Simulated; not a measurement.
Single-point calculation, with input and output: YbNi₂ (part 1 of 2)

YbNi₂ (Fd-3m, 6 atoms in the cell), computed with DFT PBEsol, scalar-relativistic, plane waves, PAW, spin-polarised.

The structure was built on a prototype by a generator; it need not be a known phase. Figures and captions count atoms from 1; the log counts them from 0 in places.

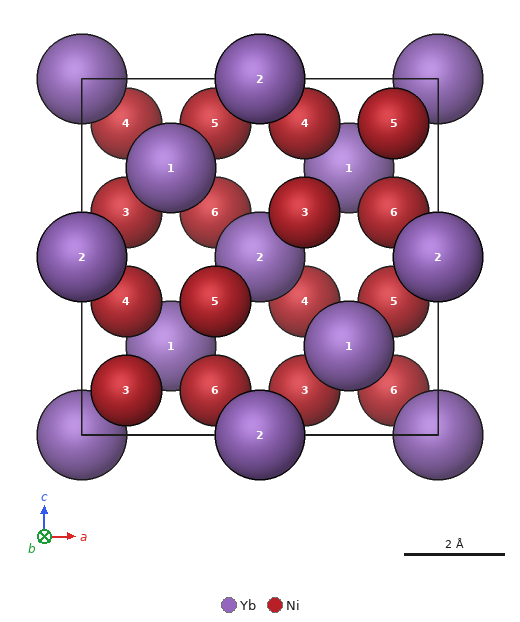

Figure 1. The structure as given in the input (spheres-only view of the cell 4 times as large as that of the calculation, set on its symmetry axes, along the b axis; atoms are numbered from 1 in the order of the input). An atom can appear more than once, as a periodic image.

Input file:
```yaml
crystal:
  lattice:
    - [0.0, 3.56129579, 3.56129579]
    - [3.56129579, 0.0, 3.56129579]
    - [3.56129579, 3.56129579, 0.0]
  atoms:
    - { symbol: Yb, position: [0.75, 0.75, 0.75] }
    - { symbol: Yb, position: [0.5, 0.5, 0.5] }
    - { symbol: Ni, position: [0.125, 0.125, 0.125], spin: 0.8 }
    - { symbol: Ni, position: [0.625, 0.125, 0.125], spin: 0.8 }
    - { symbol: Ni, position: [0.125, 0.625, 0.125], spin: 0.8 }
    - { symbol: Ni, position: [0.125, 0.125, 0.625], spin: 0.8 }
basis:
  ecutwfc: 420
kpoints:
  mp_grid: { grid: [4, 4, 4] }
hamiltonian:
  xc: pbesol
scf:
  occupations: { method: gaussian, width: 0.1 }
  lower_state_search: "off"
output:
  forces: true
  stress: true
  eigenvalues: true
  populations: true
  hubbard: { sites: [{ species: Yb, l: f }] }
magnetization:
  spin_polarized: true
```

Run on 8 threads of Arm Neoverse V1, 24 GiB of memory available, shared host.

Launched with:
```bash
dft run input.yaml --threads 8 --pin off --max-ram 14336MiB --backend cpu --events-out ev --progress --plain --runs-dir out
```

Output:
```
Yb: projections on atomic orbitals take those of the free atom [Kr 4d10] 4f14 5s2 5p6 5d0 6s2, of charge +0.00 (hamiltonian.pseudopotentials.projection_atoms); the dataset's partial waves leave at most 1.5e-4 of an orbital's norm unspanned inside its sphere
Engine: dft, aarch64-unknown-linux-gnu
Pseudopotentials: kind: paw
Pseudopotential: Yb, paw, valence charge 24, recommended cutoff 420 eV (normal), Yb.paw
Pseudopotential: Ni, paw, valence charge 18, recommended cutoff 420 eV (normal), Ni.paw
Functional definition: PBEsol
  exchange = pbesol_x
  correlation = pbesol_c
Crystal: 6 atoms, lattice volume = 90.335 Å³
Basis set: ecut = 420 eV, 1807 PW (Γ), exchange–correlation on 72×72×72 points (8 copies of the dense FFT grid, shifted against one another)
Bands: 74, of which v1, the nominal top of the filled ones, is band 60 counted from 1 (59 counted from 0)
Symmetry: 48 space group operations
Space group: Fd-3m (ITA 227), of the structure as read, at distance tolerance 4.5e-5 Å
Magnetic group: BNS 227.128 (UNI 1630), of the structure as read, at distance tolerance 4.5e-5 Å
k-points: 8 of 64
Non-local potential: Yb, projectors of the file, l = 0: 3, l = 1: 2, l = 2: 2, l = 3: 3
Non-local potential: Ni, projectors of the file, l = 0: 3, l = 1: 2, l = 2: 3, l = 3: 1
PAW form: soft (Blöchl's): semilocal exchange-correlation on the pseudo side does not see the compensation charge
PAW frozen core: Yb, regenerated for the run's functional, and the local potential with it (the file was generated under x = pbe(κ = 0.804, μ = 0.2195149727645171), c = pbe(β = 0.06672455060314922))
PAW frozen core: Ni, regenerated for the run's functional, and the local potential with it (the file was generated under x = pbe(κ = 0.804, μ = 0.2195149727645171), c = pbe(β = 0.06672455060314922))
PAW one-centre angular grid: Yb, 590 points (default); XC on 64 Gauss nodes
PAW one-centre angular grid: Ni, 590 points (default); XC on 64 Gauss nodes
Initial density: superposition of atomic densities (chi_scale 0.1, normalization cell)
Starting moments: Σ|m| = 3.2 μB on 4 of 6 sites
Initial wavefunctions: pseudopotential atomic-orbital guess
Functional: x = pbesol(κ = 0.804, μ = 0.12345679012345678), c = pbesol(β = 0.046)
SCF iter   1: F=—  HF=-50585.809216 eV  |F-HF|=—  |Δ(HF+E_count)|=         —  Δρ=3.29e-1 (↑2.69e-1 ↓3.29e-1)  dr2=3.30e2  dr2_m=3.74e0  M=0.365 μB ∫|m|=0.490 μB  β_m=0.30  ethr=3.10e-3  ⟨swp⟩=5.6  Hψ=4852  notcnv=0  defer=11
preconditioner: auto → Kerker (q_TF=auto, 2.861 Å⁻¹)  [metal: Δε(μ)=0.001 eV  Ē_g=9.017 eV  σ=0.100 eV  W_gap=0.01  n_scr=26 (ndim 8)  ℏωp=35.8 eV  f_vac=0.000  D(μ)=66.74/eV (n_scr^D=2396)]
spin=Collinear: Kerker preconditioning applied to the charge; magnetization (m = ρ↑ − ρ↓) channel mixes plain (no charge-response kernel on spin).
SCF iter   2: F=—  HF=-50633.472776 eV  |F-HF|=—  |Δ(HF+E_count)|=    4.77e1  Δρ=2.36e-1 (↑2.19e-1 ↓2.36e-1)  dr2=1.45e2  dr2_m=1.17e-1  M=2.386 μB ∫|m|=2.644 μB  β_m=1.00  ethr=3.10e-3  ⟨swp⟩=4.7  Hψ=3826  notcnv=0  defer=62
SCF iter   3: F=—  HF=-50584.444965 eV  |F-HF|=—  |Δ(HF+E_count)|=    4.90e1  Δρ=1.02e-1 (↑9.06e-2 ↓1.02e-1)  dr2=2.01e1  dr2_m=5.72e-1  M=1.189 μB ∫|m|=1.668 μB  β_m=0.30  ethr=3.10e-3  ⟨swp⟩=4.0  Hψ=3848  notcnv=0  defer=93
SCF iter   4: F=—  HF=-50577.503082 eV  |F-HF|=—  |Δ(HF+E_count)|=    6.94e0  Δρ=7.09e-2 (↑7.09e-2 ↓6.93e-2)  dr2=1.11e1  dr2_m=2.74e-1  M=1.216 μB ∫|m|=1.671 μB  β_m=0.30  ethr=3.10e-3  ⟨swp⟩=3.1  Hψ=2633  notcnv=0  defer=94
SCF iter   5: F=—  HF=-50596.244343 eV  |F-HF|=—  |Δ(HF+E_count)|=    1.87e1  Δρ=4.77e-1 (↑4.54e-1 ↓4.77e-1)  dr2=7.10e2  dr2_m=1.87e0  M=0.093 μB ∫|m|=0.357 μB  β_m=0.30  ethr=3.10e-3  ⟨swp⟩=6.1  Hψ=3314  notcnv=0  defer=94
SCF iter   6: F=—  HF=-50577.801641 eV  |F-HF|=—  |Δ(HF+E_count)|=    1.84e1  Δρ=8.19e-2 (↑8.19e-2 ↓7.61e-2)  dr2=1.81e1  dr2_m=5.22e-2  M=0.930 μB ∫|m|=1.266 μB  β_m=0.30  ethr=3.10e-3  ⟨swp⟩=4.4  Hψ=3255  notcnv=0  defer=35
SCF iter   7: F=—  HF=-50576.127590 eV  |F-HF|=—  |Δ(HF+E_count)|=    1.67e0  Δρ=5.85e-2 (↑5.85e-2 ↓5.16e-2)  dr2=1.01e1  dr2_m=4.79e-2  M=0.868 μB ∫|m|=1.189 μB  β_m=0.30  ethr=3.10e-3  ⟨swp⟩=3.0  Hψ=2077  notcnv=0  defer=94
SCF iter   8: F=—  HF=-50576.579117 eV  |F-HF|=—  |Δ(HF+E_count)|=   4.52e-1  Δρ=5.33e-2 (↑5.33e-2 ↓4.89e-2)  dr2=8.34e0  dr2_m=5.92e-2  M=0.758 μB ∫|m|=1.069 μB  β_m=0.30  ethr=3.10e-3  ⟨swp⟩=2.1  Hψ=1948  notcnv=0  defer=94
Mixer restart at iter 8: flushing history
spin-set hold released at iteration 8 (site moments contracting): the magnetisation degrees of freedom join the quasi-Newton model from the next iteration; the mixer history was flushed
SCF iter   9: F=—  HF=-50577.499470 eV  |F-HF|=—  |Δ(HF+E_count)|=   9.20e-1  Δρ=1.31e-1 (↑1.09e-1 ↓1.31e-1)  dr2=4.89e1  dr2_m=4.69e-1  M=0.104 μB ∫|m|=0.463 μB  β_m=0.17  ethr=3.10e-3  ⟨swp⟩=4.7  Hψ=2481  notcnv=0  defer=95  recentre
SCF iter  10: F=—  HF=-50575.750058 eV  |F-HF|=—  |Δ(HF+E_count)|=    1.75e0  Δρ=4.41e-2 (↑4.41e-2 ↓3.88e-2)  dr2=5.74e0  dr2_m=5.42e-2  M=0.683 μB ∫|m|=0.974 μB  β_m=0.09  ethr=3.10e-3  ⟨swp⟩=3.0  Hψ=2266  notcnv=0  defer=90
SCF iter  11: F=—  HF=-50575.349881 eV  |F-HF|=—  |Δ(HF+E_count)|=   4.00e-1  Δρ=3.39e-2 (↑3.39e-2 ↓3.05e-2)  dr2=3.29e0  dr2_m=7.15e-2  M=0.596 μB ∫|m|=0.891 μB  β_m=0.19  ethr=3.10e-3  ⟨swp⟩=2.0  Hψ=1544  notcnv=0  defer=92
SCF iter  12: F=—  HF=-50575.046510 eV  |F-HF|=—  |Δ(HF+E_count)|=   3.03e-1  Δρ=1.22e-2 (↑1.22e-2 ↓1.04e-2)  dr2=2.15e-1  dr2_m=6.22e-2  M=0.549 μB ∫|m|=0.814 μB  β_m=0.22  ethr=2.75e-3  ⟨swp⟩=2.5  Hψ=1400  notcnv=0  defer=92
SCF iter  13: F=—  HF=-50575.226334 eV  |F-HF|=—  |Δ(HF+E_count)|=   1.80e-1  Δρ=3.10e-2 (↑3.10e-2 ↓2.76e-2)  dr2=2.96e0  dr2_m=4.17e-2  M=0.456 μB ∫|m|=0.706 μB  β_m=0.16  ethr=1.79e-4  ⟨swp⟩=2.3  Hψ=2170  notcnv=0  defer=94
SCF iter  14: F=—  HF=-50574.955001 eV  |F-HF|=—  |Δ(HF+E_count)|=   2.71e-1  Δρ=7.14e-3 (↑5.80e-3 ↓7.14e-3)  dr2=8.79e-3  dr2_m=3.04e-2  M=0.448 μB ∫|m|=0.643 μB  β_m=0.63  ethr=1.79e-4  ⟨swp⟩=2.8  Hψ=1979  notcnv=0  defer=94
SCF iter  15: F=—  HF=-50575.995548 eV  |F-HF|=—  |Δ(HF+E_count)|=    1.04e0  Δρ=1.19e-1 (↑6.14e-2 ↓1.19e-1)  dr2=2.94e1  dr2_m=7.48e-1  M=0.936 μB ∫|m|=1.095 μB  β_m=0.63  ethr=7.32e-6  ⟨swp⟩=3.1  Hψ=3108  notcnv=0  defer=94
SCF iter  16: F=—  HF=-50575.114909 eV  |F-HF|=—  |Δ(HF+E_count)|=   8.81e-1  Δρ=6.66e-2 (↑2.75e-2 ↓6.66e-2)  dr2=7.83e0  dr2_m=3.82e-1  M=0.930 μB ∫|m|=1.068 μB  β_m=0.65  ethr=7.32e-6  ⟨swp⟩=3.4  Hψ=2713  notcnv=0  defer=94
SCF iter  17: F=—  HF=-50575.899125 eV  |F-HF|=—  |Δ(HF+E_count)|=   7.84e-1  Δρ=1.19e-1 (↑5.49e-2 ↓1.19e-1)  dr2=2.69e1  dr2_m=8.76e-1  M=1.029 μB ∫|m|=1.191 μB  β_m=0.39  ethr=7.32e-6  ⟨swp⟩=3.1  Hψ=2972  notcnv=0  defer=94  recentre
SCF iter  18: F=—  HF=-50575.356553 eV  |F-HF|=—  |Δ(HF+E_count)|=   5.43e-1  Δρ=9.69e-2 (↑3.56e-2 ↓9.69e-2)  dr2=1.56e1  dr2_m=8.29e-1  M=1.074 μB ∫|m|=1.242 μB  β_m=0.14  ethr=7.32e-6  ⟨swp⟩=2.9  Hψ=2344  notcnv=0  defer=94
SCF iter  19: F=—  HF=-50575.107326 eV  |F-HF|=—  |Δ(HF+E_count)|=   2.49e-1  Δρ=5.84e-2 (↑2.78e-2 ↓5.84e-2)  dr2=6.72e0  dr2_m=2.08e-1  M=0.786 μB ∫|m|=0.927 μB  β_m=0.18  ethr=7.32e-6  ⟨swp⟩=2.4  Hψ=2244  notcnv=0  defer=94
SCF iter  20: F=—  HF=-50575.016655 eV  |F-HF|=—  |Δ(HF+E_count)|=   9.07e-2  Δρ=2.24e-2 (↑2.24e-2 ↓1.44e-2)  dr2=1.13e0  dr2_m=3.36e-2  M=0.359 μB ∫|m|=0.546 μB  β_m=0.50  ethr=7.32e-6  ⟨swp⟩=3.0  Hψ=2425  notcnv=0  defer=94
SCF iter  21: F=—  HF=-50575.070617 eV  |F-HF|=—  |Δ(HF+E_count)|=   5.40e-2  Δρ=3.76e-2 (↑3.08e-2 ↓3.76e-2)  dr2=4.34e0  dr2_m=1.04e-2  M=0.376 μB ∫|m|=0.503 μB  β_m=0.51  ethr=7.32e-6  ⟨swp⟩=2.9  Hψ=2463  notcnv=0  defer=94  recentre
SCF iter  22: F=—  HF=-50574.998618 eV  |F-HF|=—  |Δ(HF+E_count)|=   7.20e-2  Δρ=1.88e-2 (↑1.88e-2 ↓1.05e-2)  dr2=7.17e-1  dr2_m=2.81e-2  M=0.262 μB ∫|m|=0.420 μB  β_m=0.27  ethr=7.32e-6  ⟨swp⟩=3.0  Hψ=2389  notcnv=0  defer=94
SCF iter  23: F=—  HF=-50574.990010 eV  |F-HF|=—  |Δ(HF+E_count)|=   8.61e-3  Δρ=1.50e-2 (↑1.50e-2 ↓8.52e-3)  dr2=4.38e-1  dr2_m=2.01e-2  M=0.183 μB ∫|m|=0.310 μB  β_m=0.72  ethr=7.32e-6  ⟨swp⟩=1.7  Hψ=1547  notcnv=0  defer=94
SCF iter  24: F=—  HF=-50575.034542 eV  |F-HF|=—  |Δ(HF+E_count)|=   4.45e-2  Δρ=1.91e-2 (↑1.84e-2 ↓1.91e-2)  dr2=1.22e0  dr2_m=6.05e-3  M=0.087 μB ∫|m|=0.151 μB  β_m=0.49  ethr=7.32e-6  ⟨swp⟩=2.1  Hψ=1955  notcnv=0  defer=94  recentre
SCF iter  25: F=—  HF=-50574.984466 eV  |F-HF|=—  |Δ(HF+E_count)|=   5.01e-2  Δρ=5.79e-3 (↑5.79e-3 ↓2.81e-3)  dr2=5.48e-2  dr2_m=3.49e-3  M=0.142 μB ∫|m|=0.200 μB  β_m=0.84  ethr=7.32e-6  ⟨swp⟩=2.0  Hψ=2080  notcnv=0  defer=94
SCF iter  26: F=—  HF=-50574.984818 eV  |F-HF|=—  |Δ(HF+E_count)|=   3.52e-4  Δρ=5.24e-3 (↑1.58e-3 ↓5.24e-3)  dr2=3.23e-2  dr2_m=5.45e-3  M=0.177 μB ∫|m|=0.189 μB  β_m=0.81  ethr=7.32e-6  ⟨swp⟩=2.1  Hψ=1828  notcnv=0  defer=94
SCF iter  27: F=—  HF=-50574.984126 eV  |F-HF|=—  |Δ(HF+E_count)|=   6.93e-4  Δρ=2.70e-3 (↑1.50e-3 ↓2.70e-3)  dr2=3.85e-3  dr2_m=3.10e-3  M=0.168 μB ∫|m|=0.183 μB  β_m=0.90  ethr=7.32e-6  ⟨swp⟩=1.4  Hψ=1105  notcnv=0  defer=94
SCF iter  28: F=—  HF=-50574.992647 eV  |F-HF|=—  |Δ(HF+E_count)|=   8.52e-3  Δρ=1.60e-2 (↑6.42e-3 ↓1.60e-2)  dr2=3.98e-1  dr2_m=3.29e-2  M=0.348 μB ∫|m|=0.363 μB  β_m=0.95  ethr=3.21e-6  ⟨swp⟩=2.0  Hψ=1895  notcnv=0  defer=94  recentre
SCF iter  29: F=—  HF=-50574.992306 eV  |F-HF|=—  |Δ(HF+E_count)|=   3.41e-4  Δρ=1.47e-2 (↑6.07e-3 ↓1.47e-2)  dr2=3.67e-1  dr2_m=2.26e-2  M=0.270 μB ∫|m|=0.279 μB  β_m=0.98  ethr=3.21e-6  ⟨swp⟩=2.1  Hψ=1586  notcnv=0  defer=94
SCF iter  30: F=—  HF=-50574.986975 eV  |F-HF|=—  |Δ(HF+E_count)|=   5.33e-3  Δρ=8.55e-3 (↑4.04e-3 ↓8.55e-3)  dr2=1.37e-1  dr2_m=6.86e-3  M=0.158 μB ∫|m|=0.163 μB  β_m=0.78  ethr=3.21e-6  ⟨swp⟩=1.8  Hψ=1220  notcnv=0  defer=94
SCF iter  31: F=—  HF=-50574.983871 eV  |F-HF|=—  |Δ(HF+E_count)|=   3.10e-3  Δρ=2.61e-3 (↑1.03e-3 ↓2.61e-3)  dr2=9.87e-3  dr2_m=1.16e-3  M=0.082 μB ∫|m|=0.087 μB  β_m=0.51  ethr=3.21e-6  ⟨swp⟩=1.8  Hψ=1266  notcnv=0  defer=94
SCF iter  32: F=—  HF=-50574.983562 eV  |F-HF|=—  |Δ(HF+E_count)|=   3.10e-4  Δρ=9.14e-4 (↑3.51e-4 ↓9.14e-4)  dr2=1.00e-3  dr2_m=2.04e-4  M=0.037 μB ∫|m|=0.041 μB  β_m=0.41  ethr=3.21e-6  ⟨swp⟩=1.1  Hψ=1094  notcnv=0  defer=94
SCF iter  33: F=—  HF=-50574.983505 eV  |F-HF|=—  |Δ(HF+E_count)|=   5.67e-5  Δρ=2.33e-4 (↑1.28e-4 ↓2.33e-4)  dr2=1.37e-4  dr2_m=6.35e-6  M=0.006 μB ∫|m|=0.008 μB  β_m=0.41  ethr=8.37e-7  ⟨swp⟩=1.5  Hψ=1197  notcnv=0  defer=94
SCF iter  34: F=—  HF=-50574.983503 eV  |F-HF|=—  |Δ(HF+E_count)|=   1.73e-6  Δρ=1.05e-4 (↑7.62e-5 ↓1.05e-4)  dr2=4.17e-5  dr2_m=2.98e-7  M=0.001 μB ∫|m|=0.002 μB  β_m=0.38  ethr=1.14e-7  ⟨swp⟩=1.6  Hψ=1323  notcnv=0  defer=94
SCF iter  35: F=—  HF=-50574.983511 eV  |F-HF|=—  |Δ(HF+E_count)|=   8.05e-6  Δρ=1.30e-4 (↑7.05e-5 ↓1.30e-4)  dr2=4.53e-5  dr2_m=8.34e-7  M=0.003 μB ∫|m|=0.004 μB  β_m=0.38  ethr=3.47e-8  ⟨swp⟩=1.5  Hψ=1232  notcnv=0  defer=94
SCF iter  36: F=—  HF=-50574.983510 eV  |F-HF|=—  |Δ(HF+E_count)|=   1.04e-6  Δρ=5.13e-5 (↑5.13e-5 ↓1.71e-5)  dr2=9.19e-7  dr2_m=8.84e-7  M=0.003 μB ∫|m|=0.004 μB  β_m=0.43  ethr=3.47e-8  ⟨swp⟩=1.2  Hψ=1094  notcnv=0  defer=94
SCF iter  37: F=—  HF=-50574.983510 eV  |F-HF|=—  |Δ(HF+E_count)|=   1.82e-7  Δρ=1.28e-5 (↑1.28e-5 ↓1.25e-5)  dr2=3.94e-7  dr2_m=6.33e-8  M=-0.000 μB ∫|m|=0.001 μB  β_m=0.46  ethr=7.65e-10  ⟨swp⟩=2.1  Hψ=1933  notcnv=0  defer=94
SCF iter  38: F=—  HF=-50574.983510 eV  |F-HF|=—  |Δ(HF+E_count)|=   7.95e-9  Δρ=1.45e-5 (↑1.45e-5 ↓1.31e-5)  dr2=5.46e-7  dr2_m=2.65e-8  M=-0.000 μB ∫|m|=0.001 μB  β_m=0.72  ethr=3.28e-10  ⟨swp⟩=1.3  Hψ=1102  notcnv=0  defer=94
SCF iter  39: F=—  HF=-50574.983510 eV  |F-HF|=—  |Δ(HF+E_count)|=   7.07e-8  Δρ=2.46e-5 (↑2.23e-5 ↓2.46e-5)  dr2=1.82e-6  dr2_m=1.39e-8  M=-0.000 μB ∫|m|=0.000 μB  β_m=0.50  ethr=3.28e-10  ⟨swp⟩=2.0  Hψ=1526  notcnv=0  defer=94  recentre
iter 40 did not close the SCF: its close was put off for a magnetic moment that had not settled (scf_convergence_deferred on its scf_iter line)
SCF iter  40: F=-50574.983510 eV  HF=-50574.983510 eV  |F-HF|=1.02e-7  |Δ(HF+E_count)|=   7.15e-8  Δρ=5.77e-6 (↑5.50e-6 ↓5.77e-6)  dr2=8.62e-8  dr2_m=5.94e-9  M=-0.000 μB ∫|m|=0.000 μB  β_m=0.64  ethr=8.33e-11  ⟨swp⟩=11.4  Hψ=6330  notcnv=0
```

Cost: the PBEsol single point behind this (6 atoms in its input) took 5.7 s on 8 threads of Arm Neoverse V1. The machine was shared, so the time is rough. The program was a development build.
